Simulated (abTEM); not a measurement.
# Diffracted beams against thickness: YSi₂ along [100]

YSi₂, hexagonal, space group P6/mmm (No. 191), with a = 4.072 Å and c = 4.013 Å. A parallel beam of 100 keV electrons enters along [100]; the intensities behind ever thicker crystals come from a multislice simulation (abTEM) with the atoms at rest. Each diffracted beam stands for itself alone; its equivalents by symmetry are as strong.

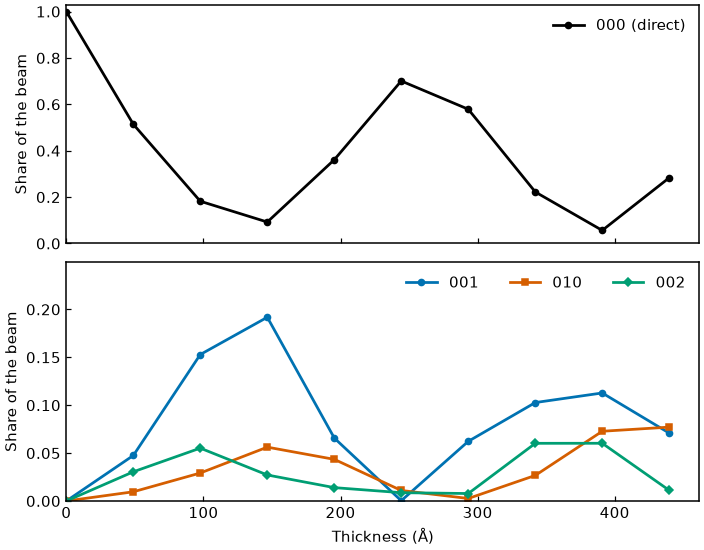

The direct beam falls to 9 % near 147 Å and is back at 70 % near 244 Å. This swing comes from repeated scattering: what leaves the direct beam returns to it further down. The strongest diffracted beam, 001, reaches 19.2 % at 147 Å. The potential includes the change by bonding. With free atoms instead, the largest difference among the thicknesses shown is on 000 at 440 Å: 34.5 instead of 28.3 %. The structure is taken as given: this run doesn't tell whether it is the form that the compound takes at room conditions.

Run time: 13 s on 1 thread of Arm Neoverse V2, shared host (abTEM, diffraction pattern, YSi2).
